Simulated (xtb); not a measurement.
Run report: CH4BFSSi, geometry relaxation (part 2 of 3)

CH4BFSSi; GFN2-xTB, ALPB solvent dmso (xtb 6.7.1). The geometry comes from this level: GFN2-xTB.

Geometry of the input (Å):
```
F  -2.2498  1.6205  -0.5854
B  -1.2470  0.7798  -0.3912
Si 0.4256  0.6694  0.6566
C  0.4726  -1.0341  -0.2620
S  -1.1079  -0.8125  -1.1957
H  0.4267  0.4459  2.1057
H  1.6160  1.4466  0.2980
H  0.3866  -1.9275  0.3505
H  1.2772  -1.1882  -0.9765
```

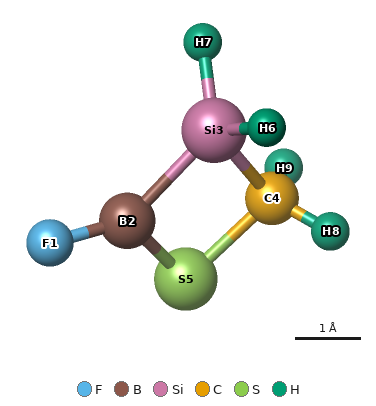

The starting structure (ball-and-stick view, seen at a tilt; atoms are numbered from 1 in the order of the input).

## The program's output, continued
```
 iter      E             dE          RMSdq      gap      omega  full diag
   1    -15.2534130 -0.152534E+02  0.860E-02    3.35       0.0  T
   2    -15.2534139 -0.888366E-06  0.549E-02    3.35       1.0  T
   3    -15.2534085  0.539996E-05  0.418E-02    3.35       1.0  T
   4    -15.2534152 -0.674509E-05  0.975E-03    3.35       3.4  T
   5    -15.2534152  0.351609E-07  0.626E-03    3.35       5.3  T
   6    -15.2534152 -0.566966E-07  0.329E-03    3.35      10.1  T
   7    -15.2534152 -0.100971E-07  0.676E-04    3.35      49.3  T
   8    -15.2534152 -0.512108E-09  0.581E-04    3.35      57.3  T
     SCC iter.                  ...        0 min,  0.001 sec
     gradient                   ...        0 min,  0.001 sec
 * total energy  :   -15.1535643 Eh     change       -0.3325054E-04 Eh
   gradient norm :     0.0025855 Eh/α   predicted    -0.2606827E-04 ( -21.60%)
   displ. norm   :     0.0145202 α      lambda       -0.1656342E-04
   maximum displ.:     0.0080113 α      in ANC's #3, #9, #11, ...

........................................................................
.............................. CYCLE    3 ..............................
........................................................................

 iter      E             dE          RMSdq      gap      omega  full diag
   1    -15.2529107 -0.152529E+02  0.312E-02    3.35       0.0  T
   2    -15.2529109 -0.281667E-06  0.216E-02    3.35       1.5  T
   3    -15.2529105  0.449823E-06  0.112E-02    3.35       3.0  T
   4    -15.2529111 -0.594313E-06  0.552E-03    3.35       6.0  T
   5    -15.2529111 -0.556305E-07  0.178E-03    3.35      18.7  T
   6    -15.2529111 -0.252270E-08  0.129E-03    3.35      25.9  T
   7    -15.2529111 -0.133463E-08  0.324E-04    3.35     102.7  T
   8    -15.2529111 -0.518590E-10  0.181E-04    3.35     184.2  T
     SCC iter.                  ...        0 min,  0.001 sec
     gradient                   ...        0 min,  0.001 sec
 * total energy  :   -15.1535731 Eh     change       -0.8733799E-05 Eh
   gradient norm :     0.0004502 Eh/α   predicted    -0.8283561E-05 (  -5.16%)
   displ. norm   :     0.0051621 α      lambda       -0.6643382E-06
   maximum displ.:     0.0039780 α      in ANC's #1, #5, #7, ...

........................................................................
.............................. CYCLE    4 ..............................
........................................................................

 iter      E             dE          RMSdq      gap      omega  full diag
   1    -15.2529748 -0.152530E+02  0.102E-02    3.35       0.0  T
   2    -15.2529748 -0.109551E-07  0.700E-03    3.35       4.8  T
   3    -15.2529747  0.763544E-07  0.396E-03    3.35       8.4  T
   4    -15.2529748 -0.909456E-07  0.102E-03    3.35      32.8  T
   5    -15.2529748 -0.719314E-09  0.599E-04    3.35      55.7  T
   6    -15.2529748 -0.238810E-09  0.244E-04    3.35     136.4  T
     SCC iter.                  ...        0 min,  0.001 sec
     gradient                   ...        0 min,  0.001 sec
 * total energy  :   -15.1535735 Eh     change       -0.4210165E-06 Eh
   gradient norm :     0.0001813 Eh/α   predicted    -0.3331224E-06 ( -20.88%)
   displ. norm   :     0.0022111 α      lambda       -0.1506748E-06
   maximum displ.:     0.0011393 α      in ANC's #8, #6, #7, ...

   *** GEOMETRY OPTIMIZATION CONVERGED AFTER 4 ITERATIONS ***

------------------------------------------------------------------------
 total energy gain   :        -0.0000424 Eh       -0.0266 kcal/mol
 total RMSD          :         0.0109997 a0        0.0058 Å
 total power (kW/mol):        -0.0278340 (step)   -7.7138 (real)
------------------------------------------------------------------------

 ANCopt (total)                0 d,  0 h,  0 min,  0.014 sec
 optimizer setup                ...        0 min,  0.000 sec (  0.362%)
 model hessian                  ...        0 min,  0.000 sec (  2.422%)
 ANC generation                 ...        0 min,  0.000 sec (  0.617%)
 coordinate transformation      ...        0 min,  0.000 sec (  0.129%)
 single point calculation       ...        0 min,  0.013 sec ( 91.464%)
 optimization log               ...        0 min,  0.000 sec (  0.862%)
 hessian update                 ...        0 min,  0.000 sec (  0.086%)
 rational function              ...        0 min,  0.000 sec (  1.481%)

================
 final structure:
================
$coord
       -4.26393573360265        3.05793185155390       -1.11280339922861      f
       -2.34872953612516        1.48151852795340       -0.73469946953827      b
        0.81618154263259        1.26326554462701        1.24287681163631      si
        0.89881006172933       -1.95983602200880       -0.49528447838221      c
       -2.09750827801865       -1.53276711315052       -2.25424860087682      s
        0.79543674960276        0.84509300259399        3.98428076097029      h
        3.06054179304634        2.74368434467402        0.56386344616572      h
        0.73036934551069       -3.64779069598189        0.66075129364559      h
        2.40883405522476       -2.25108054300013       -1.85471746713200      h
$end

 Bond Distances (Angstroems)
 ---------------------------
F1-B2=1.3278         B2-F1=1.3278         B2-Si3=1.9782        B2-S5=1.7913         Si3-B2=1.9782        Si3-C4=1.9383
Si3-S5=2.8269        Si3-H6=1.4675        Si3-H7=1.4674        C4-Si3=1.9383        C4-S5=1.8524         C4-H8=1.0863
C4-H9=1.0862         S5-B2=1.7913         S5-Si3=2.8269        S5-C4=1.8524         H6-Si3=1.4675        H7-Si3=1.4674
H8-C4=1.0863         H9-C4=1.0862
 C  H  Rav=1.0862 sigma=0.0001  Rmin=1.0862  Rmax=1.0863     2
 F  B  Rav=1.3278 sigma=0.0000  Rmin=1.3278  Rmax=1.3278     1
 Si H  Rav=1.4675 sigma=0.0000  Rmin=1.4674  Rmax=1.4675     2
 Si B  Rav=1.9782 sigma=0.0000  Rmin=1.9782  Rmax=1.9782     1
 Si C  Rav=1.9383 sigma=0.0000  Rmin=1.9383  Rmax=1.9383     1
 S  B  Rav=1.7913 sigma=0.0000  Rmin=1.7913  Rmax=1.7913     1
 S  C  Rav=1.8524 sigma=0.0000  Rmin=1.8524  Rmax=1.8524     1
 S  Si Rav=2.8269 sigma=0.0000  Rmin=2.8269  Rmax=2.8269     1

 selected bond angles (degree)
 --------------------
Si3-B2-F1=139.69               S5-B2-F1=123.26                S5-B2-Si3= 97.05               C4-Si3-B2= 79.60
S5-Si3-B2= 38.97               S5-Si3-C4= 40.63               H6-Si3-B2=121.70               H6-Si3-C4=109.67
H6-Si3-S5=124.34               H7-Si3-B2=121.63               H7-Si3-C4=109.59               H7-Si3-S5=124.09
H7-Si3-H6=109.18               S5-C4-Si3= 96.42               H8-C4-Si3=117.03               H8-C4-S5=108.24
H9-C4-Si3=117.11               H9-C4-S5=108.31                H9-C4-H8=108.46                Si3-S5-B2= 43.99
C4-S5-B2= 86.94                C4-S5-Si3= 42.95

 selected dihedral angles (degree)
 ---------------------------------
C4-Si3-B2-F1=179.60           C4-Si3-B2-S5=359.88           S5-Si3-B2-F1=179.72           H6-Si3-B2-F1= 72.81
H6-Si3-B2-S5=253.09           H7-Si3-B2-F1=286.29           H7-Si3-B2-S5=106.58           S5-C4-Si3-B2=  0.12
S5-C4-Si3-H6=120.23           S5-C4-Si3-H7=240.07           H8-C4-Si3-B2=245.85           H8-C4-Si3-S5=245.73
H8-C4-Si3-H6=  5.96           H8-C4-Si3-H7=125.80           H9-C4-Si3-B2=114.50           H9-C4-Si3-S5=114.38
H9-C4-Si3-H6=234.61           H9-C4-Si3-H7=354.45           Si3-S5-B2-F1=180.22           C4-S5-B2-F1=180.34
C4-S5-B2-Si3=  0.12           B2-S5-C4-Si3=359.87           B2-S5-C4-H8=121.11            B2-S5-C4-H9=238.52
Si3-S5-C4-H8=121.24           Si3-S5-C4-H9=238.65

 CMA Distance (Angstroems)
 ---------------------------
R(CMA):  2.7207
           -------------------------------------------------
          |                Final Singlepoint                |
           -------------------------------------------------

          ...................................................
          :                      SETUP                      :
          :.................................................:
          :  # basis functions                  36          :
          :  # atomic orbitals                  34          :
          :  # shells                           16          :
          :  # electrons                        28          :
          :  max. iterations                   250          :
          :  Hamiltonian                  GFN2-xTB          :
          :  restarted?                      false          :
          :  GBSA solvation                   true          :
          :  PC potential                    false          :
          :  electronic temp.          300.0000000     K    :
          :  accuracy                    1.0000000          :
          :  -> integral cutoff          0.2500000E+02      :
          :  -> integral neglect         0.1000000E-07      :
          :  -> SCF convergence          0.1000000E-05 Eh   :
          :  -> wf. convergence          0.1000000E-03 e    :
          :  Broyden damping             0.4000000          :
          :  net charge                          0          :
          :  unpaired electrons                  0          :
          ...................................................

 iter      E             dE          RMSdq      gap      omega  full diag
   1    -15.2529748 -0.152530E+02  0.167E-04    3.35       0.0  T
   2    -15.2529748 -0.138041E-10  0.713E-05    3.35     467.3  T
   3    -15.2529748 -0.177636E-13  0.883E-05    3.35     377.3  T

   *** convergence criteria satisfied after 3 iterations ***

         #    Occupation            Energy/Eh            Energy/eV
      -------------------------------------------------------------
         1        2.0000           -0.8230323             -22.3958
       ...           ...                  ...                  ...
         8        2.0000           -0.4961040             -13.4997
         9        2.0000           -0.4860340             -13.2257
        10        2.0000           -0.4623327             -12.5807
        11        2.0000           -0.4462531             -12.1432
        12        2.0000           -0.4107118             -11.1760
        13        2.0000           -0.3961131             -10.7788
        14        2.0000           -0.3926202             -10.6837 (HOMO)
        15                         -0.2694670              -7.3326 (LUMO)
        16                         -0.2306549              -6.2764
        17                         -0.1958391              -5.3291
        18                         -0.1664061              -4.5281
        19                         -0.1470259              -4.0008
       ...                                ...                  ...
        34                          0.7957772              21.6542
      -------------------------------------------------------------
                  HL-Gap            0.1231532 Eh            3.3512 eV
             Fermi-level           -0.3310436 Eh           -9.0082 eV

 SCC (total)                   0 d,  0 h,  0 min,  0.003 sec
 SCC setup                      ...        0 min,  0.000 sec (  3.702%)
 Dispersion                     ...        0 min,  0.000 sec (  0.541%)
 classical contributions        ...        0 min,  0.000 sec (  0.224%)
 integral evaluation            ...        0 min,  0.001 sec ( 24.160%)
 iterations                     ...        0 min,  0.001 sec ( 24.630%)
 molecular gradient             ...        0 min,  0.001 sec ( 45.293%)
 printout                       ...        0 min,  0.000 sec (  1.185%)

         :::::::::::::::::::::::::::::::::::::::::::::::::::::
         ::                     SUMMARY                     ::
         :::::::::::::::::::::::::::::::::::::::::::::::::::::
         :: total energy             -15.153573494002 Eh    ::
         :: total w/o Gsasa/hb       -15.148971660973 Eh    ::
         :: gradient norm              0.000191341651 Eh/a0 ::
         :: HOMO-LUMO gap              3.351168614068 eV    ::
         ::.................................................::
         :: SCC energy               -15.252970517098 Eh    ::
         :: -> isotropic ES            0.051137522292 Eh    ::
         :: -> anisotropic ES          0.000197862135 Eh    ::
         :: -> anisotropic XC          0.000272319767 Eh    ::
         :: -> dispersion             -0.005828705712 Eh    ::
         :: -> Gsolv                  -0.006619792917 Eh    ::
         ::    -> Gelec               -0.002017959888 Eh    ::
         ::    -> Gsasa               -0.011237001309 Eh    ::
         ::    -> Ghb                 -0.000559525769 Eh    ::
         ::    -> Gshift               0.007194694049 Eh    ::
         :: repulsion energy           0.099397023097 Eh    ::
         :: add. restraining           0.000000000000 Eh    ::
         :: total charge              -0.000000000000 e     ::
         :::::::::::::::::::::::::::::::::::::::::::::::::::::

           -------------------------------------------------
          |                Numerical Hessian                |
           -------------------------------------------------
step length          :   0.00500
SCC accuracy         :   0.30000
Hessian scale factor :   1.00000
frozen atoms in %    :   0.00000    0
RMS gradient         :   0.00019
estimated CPU  time      0.00 min

writing file <hessian>.

 projected vibrational frequencies (cm⁻¹)
eigval :       -0.00    -0.00    -0.00     0.00     0.00     0.00
eigval :       89.38   240.92   266.81   368.36   469.33   499.50
eigval :      512.64   608.38   681.58   703.94   706.88   766.53
eigval :      821.03  1003.73  1122.21  1221.65  1436.23  2215.42
eigval :     2232.04  3011.19  3015.86
           -------------------------------------------------
          |                Property Printout                |
           -------------------------------------------------

    * Orbital Energies and Occupations
```

Timing: the xtb run behind this (9 atoms in its input) took 0.24 s (wall time) on one thread of Intel Xeon 6975P-C (Granite Rapids). Command: `xtb coord --alpb dmso --gfn 2 --ohess --parallel 1 > run.log`. The host was shared with other jobs.
